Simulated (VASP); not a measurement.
# C (Diamond): what each functional gives, and what it costs

How does the gap of C (Diamond) depend on the functional? The levels: LDA, PBE, r2SCAN, TB-mBJ, TPSS, BLYP, HSE06, B3LYP, r2SCAN-EpsX, HSE03 and r2SCANh. LASPH is on for some levels and off for others; the table marks which. The start is a cell from a database of measured crystal structures.

Program: VASP 6.6.1. Level of theory: LDA; plane waves and PAW (C), in the first sound run; inputs show where later runs differ. Results are calculated unless marked as measured.

## Step 1: Starting point

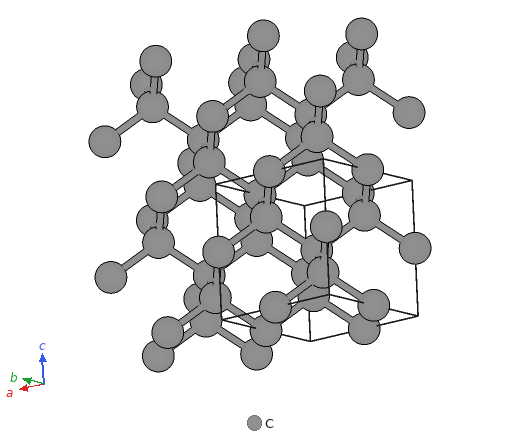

The starting structure, seen from a free direction (carbon grey). 2×1×2 cells are drawn. This picture shows the conventional cell, with its axes. Some periodic images of atoms are drawn too.

Structure file:

```xyz
2
Lattice="0.0000 1.7834 1.7834 1.7834 0.0000 1.7834 1.7834 1.7834 0.0000" Properties=species:S:1:pos:R:3 pbc="T T T"
C     0.0000    0.0000    0.0000
C     0.8917    0.8917    0.8917
```

## Step 2: Bands with LDA

Levels along the symmetry lines show where the bands peak and cross; KPOINTS_OPT computes them in the converged potential. LDA, the lowest rung, knows the local density alone.

Input file INCAR:

```
SYSTEM = C
PREC = Accurate
ENCUT = 520
EDIFF = 1E-06
NELM = 100
ISMEAR = 0
SIGMA = 0.02
LREAL = .FALSE.
ALGO = Normal
GGA = CA
NBANDS = 16
LORBIT = 11
LWAVE = .FALSE.
LCHARG = .FALSE.
KPAR = 4
```

Input file POSCAR:

```
C
1.0
    0.0000000000      1.7833700000      1.7833700000
    1.7833700000      0.0000000000      1.7833700000
    1.7833700000      1.7833700000      0.0000000000
C
2
Direct
    0.0000000000      0.0000000000      0.0000000000
    0.2500000000      0.2500000000      0.2500000000
```

Input file KPOINTS:

```
Automatic mesh
0
Gamma
7 7 7
0 0 0
```

Input file KPOINTS_OPT:

```
Line mode
16
Line-mode
Reciprocal
  0.00000000   0.00000000   0.00000000 GAMMA
  0.50000000   0.00000000   0.50000000 X

  0.50000000   0.00000000   0.50000000 X
  0.50000000   0.25000000   0.75000000 W

  0.50000000   0.25000000   0.75000000 W
  0.37500000   0.37500000   0.75000000 K

  0.37500000   0.37500000   0.75000000 K
  0.00000000   0.00000000   0.00000000 GAMMA

  0.00000000   0.00000000   0.00000000 GAMMA
  0.50000000   0.50000000   0.50000000 L

  0.50000000   0.50000000   0.50000000 L
  0.62500000   0.25000000   0.62500000 U

  0.62500000   0.25000000   0.62500000 U
  0.50000000   0.25000000   0.75000000 W

  0.50000000   0.25000000   0.75000000 W
  0.50000000   0.50000000   0.50000000 L

  0.50000000   0.50000000   0.50000000 L
  0.37500000   0.37500000   0.75000000 K

  0.62500000   0.25000000   0.62500000 U
  0.50000000   0.00000000   0.50000000 X
```

PAW data sets: C (PBE family, release 64).

Command:

```bash
> mpirun -np 4 vasp_std
```

Numbers of over 12 decimals in the logs are rounded to 6 here.

Log:

```text
[banner, memory and clock lines left out]
running    4 mpi-ranks, on    1 nodes
 distrk:  each k-point on    1 cores,    4 groups
 distr:  one band on    1 cores,    1 groups

 POSCAR found type information on POSCAR C
 POSCAR found :  1 types and       2 ions
|                                                                             |
|               ----> ADVICE to this user running VASP <----                  |
|                                                                             |
|     You enforced a specific xc type in the INCAR file but a different       |
|     [... a line on the potential file left out ...]
|     I HOPE YOU KNOW WHAT YOU ARE DOING!                                     |
|                                                                             |

 LDA part: xc-table for (Slater(with rela. corr.)+CA(PZ))
 , standard interpolation
 POSCAR, INCAR and KPOINTS ok, starting setup
 FFT: planning ... GRIDC
 FFT: planning ... GRID_SOFT
 FFT: planning ... GRID
 WAVECAR not read
 entering main loop
       N       E                     dE             d eps       ncg     rms          rms(c)
DAV:   1     0.146753030814E+01    0.14675E+01   -0.44771E+03   640   0.496E+02
DAV:   2    -0.207129230911E+02   -0.22180E+02   -0.21460E+02   864   0.112E+02
DAV:   3    -0.210291255575E+02   -0.31620E+00   -0.31609E+00   720   0.995E+00
DAV:   4    -0.210293680326E+02   -0.24248E-03   -0.24247E-03   848   0.349E-01
DAV:   5    -0.210293682370E+02   -0.20441E-06   -0.20441E-06   704   0.864E-03    0.552E+00
DAV:   6    -0.204605945976E+02    0.56877E+00   -0.20151E-01   712   0.263E+00    0.318E+00
DAV:   7    -0.202624137104E+02    0.19818E+00   -0.25293E-01   744   0.293E+00    0.719E-01
DAV:   8    -0.202623781086E+02    0.35602E-04   -0.94821E-03   688   0.590E-01    0.701E-02
DAV:   9    -0.202623348826E+02    0.43226E-04   -0.48427E-05   808   0.428E-02    0.232E-02
DAV:  10    -0.202623368392E+02   -0.19566E-05   -0.35862E-06   744   0.118E-02    0.555E-03
DAV:  11    -0.202623366728E+02    0.16641E-06   -0.23943E-07   464   0.281E-03
   1 F= -.20262337E+02 E0= -.20262337E+02  d E =-.488144E-98
 Start KPOINTS_OPT (optional k-point list driver)
k-point batch [1-20\160]
       N       E                     dE             ncg
DAV:   1     0.669432146778E+03   -0.52024E+04      640
DAV:   2     0.241540421851E+03   -0.42789E+03      856
DAV:   3     0.235260549439E+03   -0.62799E+01      688
DAV:   4     0.235256540257E+03   -0.40092E-02      832
DAV:   5     0.235256537108E+03   -0.31485E-05      720
DAV:   6     0.235256537106E+03   -0.27024E-08      672
[...]
k-point batch [141-160\160]
       N       E                     dE             ncg
DAV:   1     0.425578968664E+03   -0.92834E+04      648
DAV:   2    -0.174892432441E+02   -0.44307E+03      848
DAV:   3    -0.230790011471E+02   -0.55898E+01      768
DAV:   4    -0.230824507876E+02   -0.34496E-02      848
DAV:   5    -0.230824531674E+02   -0.23798E-05      784
DAV:   6    -0.230824531695E+02   -0.20666E-08      672
```

Elapsed: 11 s, on 4 MPI ranks of AMD EPYC 7R43, shared host; peak memory 0.35 GiB; 41 s of CPU time.

Lines that name or quote the potential files are left out of all logs, and their timing lines are given in words.

OUTCAR, selected parts (step 2):

```text
ion  position               nearest neighbor table
   1  0.000  0.000  0.000-   2 1.54   2 1.54   2 1.54   2 1.54
   2  0.250  0.250  0.250-   1 1.54   1 1.54   1 1.54   1 1.54

  LATTYP: Found a face centered cubic cell.
 ALAT       =     3.5667400000

 Subroutine GETGRP returns: Found 48 space group operations
 (whereof 24 operations were pure point group operations)

The static configuration has the point symmetry T_d .
 The point group associated with its full space group is O_h .

 Found     20 irreducible k-points:

   k-points           NKPTS =     20   k-points in BZ     NKDIM =     20   number of bands    NBANDS=     16

   dimension x,y,z NGX =    20 NGY =   20 NGZ =   20
   dimension x,y,z NGXF=    40 NGYF=   40 NGZF=   40

   ENCUT  =  520.0 eV  38.22 Ry    6.18 a.u.   4.69  4.69  4.69*2*pi/ulx,y,z

   NELECT =       8.0000    total number of electrons

 k-points in reciprocal lattice and weights: Automatic mesh
   0.00000000  0.00000000  0.00000000       0.003
   0.14285714  0.00000000  0.00000000       0.023
   0.28571429  0.00000000  0.00000000       0.023
   0.42857143  0.00000000  0.00000000       0.023
   0.14285714  0.14285714  0.00000000       0.017
   0.28571429  0.14285714  0.00000000       0.070
   0.42857143  0.14285714  0.00000000       0.070
  -0.42857143  0.14285714  0.00000000       0.070
  -0.28571429  0.14285714  0.00000000       0.070
[...]
-0.42857143  0.42857143  0.14285714       0.070
  -0.28571429  0.42857143  0.14285714       0.070

 average (electrostatic) potential at core
       1 -45.3467       2 -45.3467

 E-fermi :   9.7954

 k-point     1 :       0.0000    0.0000    0.0000
  band No.  band energies     occupation
      1     -11.8252      2.00000
      2       9.5006      2.00000
      3       9.5006      2.00000
      4       9.5006      2.00000
      5      15.0452      0.00000
      6      15.0452      0.00000
      7      15.0452      0.00000
      8      23.0751      0.00000
      9      28.5024      0.00000
    ...

 k-point     2 :       0.1429    0.0000    0.0000
  band No.  band energies     occupation
      1     -11.2614      2.00000
      2       6.5512      2.00000
      3       8.6922      2.00000
      4       8.6922      2.00000
      5      16.1047      0.00000
      6      16.1047      0.00000
      7      16.5890      0.00000
      8      23.4526      0.00000
      9      29.2776      0.00000
    ...

 k-point     3 :       0.2857    0.0000    0.0000
  band No.  band energies     occupation
      1      -9.5930      2.00000
      2       1.7552      2.00000
      3       7.4891      2.00000
      4       7.4891      2.00000
      5      17.4864      0.00000
      6      17.4864      0.00000
      7      17.9474      0.00000
      8      24.3245      0.00000
      9      29.9991      0.00000
    ...

  Total       -0.7572431     -0.7572431     -0.7572431      0.0000000      0.0000000      0.0000000
  in kB     -106.9526471   -106.9526471   -106.9526471      0.0000000      0.0000000      0.0000000
  external PRESSURE =    -106.9526471 kB  Pullay stress =       0.0000000 kB

  energy-cutoff  :      520.00
  volume of cell :       11.34
      direct lattice vectors                 reciprocal lattice vectors
     0.000000000  1.783370000  1.783370000    -0.280368067  0.280368067  0.280368067
     1.783370000  0.000000000  1.783370000     0.280368067 -0.280368067  0.280368067
     1.783370000  1.783370000  0.000000000     0.280368067  0.280368067 -0.280368067

 POSITION                                       TOTAL-FORCE (eV/Angst)
 -----------------------------------------------------------------------------------
      0.00000      0.00000      0.00000         0.000000      0.000000      0.000000
      0.89168      0.89168      0.89168        -0.000000     -0.000000     -0.000000
 -----------------------------------------------------------------------------------
    total drift:                                0.000000      0.000000      0.000000

  FREE ENERGIE OF THE ION-ELECTRON SYSTEM (eV)
  ---------------------------------------------------
  free  energy   TOTEN  =       -20.2623366728 eV

  energy  without entropy=      -20.2623366728  energy(sigma->0) =      -20.26233667

 total charge
# of ion       s       p       d       tot
------------------------------------------
    1        0.812   1.751   0.000   2.563
    2        0.812   1.751   0.000   2.563
--------------------------------------------------
tot          1.623   3.502   0.000   5.126

[... 3 further parts left out ...]
```

The PAW data sets were made with PBE, though LDA sets exist; this is a small mismatch. At this level the cell is under a tension of 10.7 GPa, so at these settings it is away from equilibrium.

This step gave:

```
SCF cycles                        : 11
electrons                         : 8
bands                             : 16
irreducible k-points              : 20
symmetry operations               : 48
free energy (TOTEN)               : -20.26 eV
Fermi energy                      : 9.795 eV
pressure                          : -10.70 GPa
metallic                          : no
least gap on mesh and path        : 4.100 eV
least direct gap on mesh and path : 5.545 eV
valence top at k                  : 0, 0, 0
conduction bottom at k            : 0.3667, 0, 0.3667
least direct gap at k             : 0, 0, 0
```

Electronic bands along the path, in eV, zero at the valence-band top; v1 is the highest filled band, c1 the lowest empty one:

| point | v3 | v2 | v1 | c1 | c2 | c3 | c4 |
| --- | --- | --- | --- | --- | --- | --- | --- |
| Γ | 0.00 | 0.00 | 0.00 | 5.54 | 5.54 | 5.54 | 13.57 |
| X | -12.61 | -6.30 | -6.30 | 4.71 | 4.71 | 16.64 | 16.64 |
| W | -11.78 | -8.37 | -8.37 | 10.45 | 10.45 | 12.35 | 12.35 |
| K | -11.59 | -9.37 | -5.36 | 5.62 | 10.66 | 14.25 | 15.55 |
| Γ | 0.00 | 0.00 | 0.00 | 5.54 | 5.54 | 5.54 | 13.57 |
| L | -13.37 | -2.79 | -2.79 | 8.39 | 8.39 | 9.03 | 15.41 |
| U | -11.59 | -9.37 | -5.36 | 5.62 | 10.66 | 14.25 | 15.55 |
| W | -11.78 | -8.37 | -8.37 | 10.45 | 10.45 | 12.35 | 12.35 |
| L | -13.37 | -2.79 | -2.79 | 8.39 | 8.39 | 9.03 | 15.41 |
| K | -11.59 | -9.37 | -5.36 | 5.62 | 10.66 | 14.25 | 15.55 |
| jump to U | -11.59 | -9.37 | -5.36 | 5.62 | 10.66 | 14.25 | 15.55 |
| X | -12.61 | -6.30 | -6.30 | 4.71 | 4.71 | 16.64 | 16.64 |

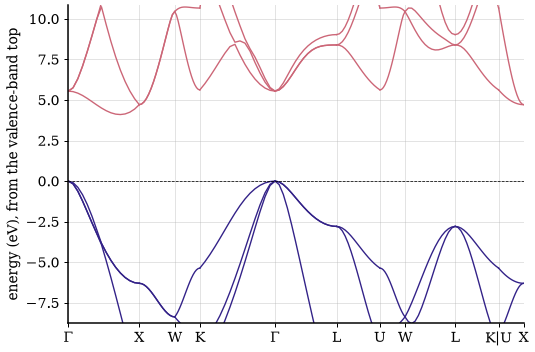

Electronic bands along the path; lines of filled and empty bands in two colours.

The gap is 4.10 eV, indirect, from Γ to a point between the labelled ones.

## Step 3: Bands with PBE

This step: PBE; plane waves and PAW (C) (VASP 6.6.1).

PBE, the usual starting point, adds the gradient of the density.

INCAR: that of step 2 with these lines changed.

```diff
@@ -9,3 +9,3 @@
 ALGO = Normal
-GGA = CA
+GGA = PE
 NBANDS = 16
```

POSCAR is that of step 2.

KPOINTS is that of step 2.

KPOINTS_OPT is that of step 2.

Command:

```bash
> mpirun -np 4 vasp_std
```

Log:

```text
[banner, memory and clock lines left out]
running    4 mpi-ranks, on    1 nodes
 distrk:  each k-point on    1 cores,    4 groups
 distr:  one band on    1 cores,    1 groups

 POSCAR found type information on POSCAR C
 POSCAR found :  1 types and       2 ions
 LDA part: xc-table for (Slater+PW92), standard interpolation
 POSCAR, INCAR and KPOINTS ok, starting setup
 FFT: planning ... GRIDC
 FFT: planning ... GRID_SOFT
 FFT: planning ... GRID
 WAVECAR not read
 entering main loop
       N       E                     dE             d eps       ncg     rms          rms(c)
DAV:   1     0.370646612931E+01    0.37065E+01   -0.44799E+03   640   0.496E+02
DAV:   2    -0.185061751732E+02   -0.22213E+02   -0.21497E+02   864   0.112E+02
DAV:   3    -0.188219643975E+02   -0.31579E+00   -0.31568E+00   720   0.995E+00
DAV:   4    -0.188222050956E+02   -0.24070E-03   -0.24069E-03   848   0.348E-01
DAV:   5    -0.188222052994E+02   -0.20383E-06   -0.20383E-06   696   0.864E-03    0.556E+00
DAV:   6    -0.183420772724E+02    0.48013E+00   -0.17066E-01   704   0.242E+00    0.332E+00
DAV:   7    -0.181805550259E+02    0.16152E+00   -0.22356E-01   736   0.277E+00    0.780E-01
DAV:   8    -0.181824814369E+02   -0.19264E-02   -0.91848E-03   696   0.547E-01    0.668E-02
DAV:   9    -0.181824975632E+02   -0.16126E-04   -0.32057E-05   848   0.345E-02    0.250E-02
DAV:  10    -0.181825235267E+02   -0.25963E-04   -0.17006E-05   736   0.260E-02    0.429E-03
DAV:  11    -0.181825233737E+02    0.15299E-06   -0.12864E-07   624   0.243E-03
   1 F= -.18182523E+02 E0= -.18182523E+02  d E =-.377056E-79
 Start KPOINTS_OPT (optional k-point list driver)
k-point batch [1-20\160]
       N       E                     dE             ncg
DAV:   1     0.698413581807E+03   -0.51734E+04      640
DAV:   2     0.268292160867E+03   -0.43012E+03      848
DAV:   3     0.262046619687E+03   -0.62455E+01      688
DAV:   4     0.262042576126E+03   -0.40436E-02      848
DAV:   5     0.262042572858E+03   -0.32673E-05      720
DAV:   6     0.262042572855E+03   -0.28193E-08      664
[...]
k-point batch [141-160\160]
       N       E                     dE             ncg
DAV:   1     0.453591146825E+03   -0.92554E+04      648
DAV:   2     0.765511918884E+01   -0.44594E+03      856
DAV:   3     0.203346180353E+01   -0.56217E+01      792
DAV:   4     0.202984634109E+01   -0.36155E-02      824
DAV:   5     0.202984369260E+01   -0.26485E-05      784
DAV:   6     0.202984369007E+01   -0.25261E-08      688
```

Elapsed: 12 s, on 4 MPI ranks; peak memory 0.35 GiB.

From OUTCAR (step 3):

```text
 Found     20 irreducible k-points:

   NELECT =       8.0000    total number of electrons

 E-fermi :   9.9948

 k-point     1 :       0.0000    0.0000    0.0000
  band No.  band energies     occupation
      1     -11.7466      2.00000
      2       9.7312      2.00000
      3       9.7312      2.00000
      4       9.7312      2.00000
      5      15.3208      0.00000
      6      15.3208      0.00000
      7      15.3208      0.00000
      8      23.0632      0.00000
      9      29.0247      0.00000
    ...

 k-point     2 :       0.1429    0.0000    0.0000
  band No.  band energies     occupation
      1     -11.1823      2.00000
      2       6.7539      2.00000
      3       8.9222      2.00000
      4       8.9222      2.00000
      5      16.3850      0.00000
      6      16.3850      0.00000
      7      16.8390      0.00000
      8      23.5401      0.00000
      9      29.8253      0.00000
    ...

  Total        0.1756654      0.1756654      0.1756654      0.0000000      0.0000000      0.0000000
  in kB       24.8108969     24.8108969     24.8108969      0.0000000      0.0000000      0.0000000
  external PRESSURE =      24.8108969 kB  Pullay stress =       0.0000000 kB

  FREE ENERGIE OF THE ION-ELECTRON SYSTEM (eV)
  ---------------------------------------------------
  free  energy   TOTEN  =       -18.1825233737 eV

  energy  without entropy=      -18.1825233737  energy(sigma->0) =      -18.18252337

 total charge
# of ion       s       p       d       tot
------------------------------------------
    1        0.829   1.748   0.000   2.577
    2        0.829   1.748   0.000   2.577
--------------------------------------------------
tot          1.658   3.496   0.000   5.154

[... 10 parts as in an earlier step ...]

[... 5 further parts left out ...]
```

At this level the cell is under a pressure of 2.5 GPa, so at these settings it is away from equilibrium.

This step gave:

* free energy (TOTEN): -18.18 eV
* Fermi energy: 9.995 eV
* pressure: 2.481 GPa
* least gap on mesh and path: 4.128 eV
* least direct gap on mesh and path: 5.590 eV

Electronic bands along the path, in eV, zero at the valence-band top; v1 is the highest filled band, c1 the lowest empty one:

| point | v3 | v2 | v1 | c1 | c2 | c3 | c4 |
| --- | --- | --- | --- | --- | --- | --- | --- |
| Γ | 0.00 | 0.00 | 0.00 | 5.59 | 5.59 | 5.59 | 13.33 |
| X | -12.76 | -6.30 | -6.30 | 4.76 | 4.76 | 16.81 | 16.81 |
| W | -11.97 | -8.32 | -8.32 | 10.62 | 10.62 | 12.32 | 12.32 |
| K | -11.73 | -9.32 | -5.36 | 5.68 | 10.75 | 14.37 | 15.63 |
| Γ | 0.00 | 0.00 | 0.00 | 5.59 | 5.59 | 5.59 | 13.33 |
| L | -13.37 | -2.80 | -2.80 | 8.46 | 8.46 | 8.85 | 15.70 |
| U | -11.73 | -9.32 | -5.36 | 5.68 | 10.75 | 14.37 | 15.63 |
| W | -11.97 | -8.32 | -8.32 | 10.62 | 10.62 | 12.32 | 12.32 |
| L | -13.37 | -2.80 | -2.80 | 8.46 | 8.46 | 8.85 | 15.70 |
| K | -11.73 | -9.32 | -5.36 | 5.68 | 10.75 | 14.37 | 15.63 |
| jump to U | -11.73 | -9.32 | -5.36 | 5.68 | 10.75 | 14.37 | 15.63 |
| X | -12.76 | -6.30 | -6.30 | 4.76 | 4.76 | 16.81 | 16.81 |

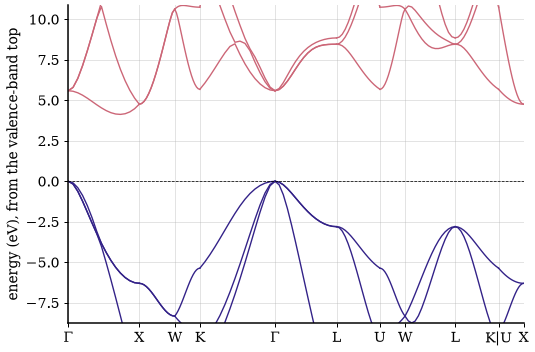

Electronic bands along the path; lines of filled and empty bands in two colours.

The gap is 4.13 eV, indirect, from Γ to a point between the labelled ones. Against LDA that is +0.03 eV; the cost is about the same.

[end of part 1 of 5]

[Lines on the potential files, build, host, timing and source positions are cut from VASP's logs without a mark.]

[Logs are printed without paths, hosts, clocks, repeated set-up lines and the standing remarks that a program may print on its own settings, such as how far it seeks lower states.]

[Hosts, paths, dates, database ids (printed as entryN), source tags and the programs' standing remarks are cut or masked in the printed files.]

[A measured line is paired with the nearest computed mode of its activity, which favours agreement.]

[In band tables of VASP the shares of atoms and orbitals are scaled to a sum of 1 inside the atoms' spheres.]
